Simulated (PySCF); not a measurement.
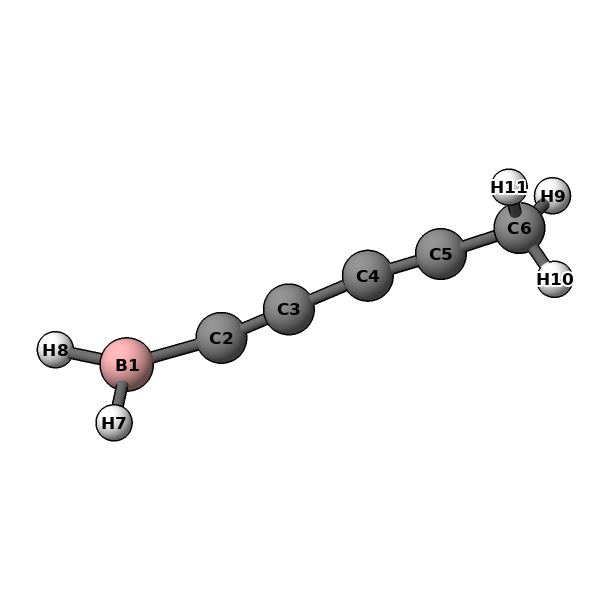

Geometry: a distorted geometry made from a computed GFN2-xTB structure, not a minimum. Method: GIAO PBE0/pcSseg-1 NMR shielding, non-relativistic, gas phase (PySCF 2.14.0). Principal shieldings σ11 ≤ σ22 ≤ σ33, span Ω = σ33 − σ11, skew κ = 3(σiso − σ22)/Ω.

Give the shielding tensors of the B atoms.

```json
{"atom": "B1", "σ11": "−54.3", "σ22": "6.3", "σ33": "126.9", "σiso": "26.3", "Ω": "181.2", "κ": "0.33"}
```

Shieldings and span in ppm.

Time and hardware: the PBE0/pcSseg-1 NMR shielding run behind this (11 atoms in its input) took 8.4 s on one thread (processor not recorded).
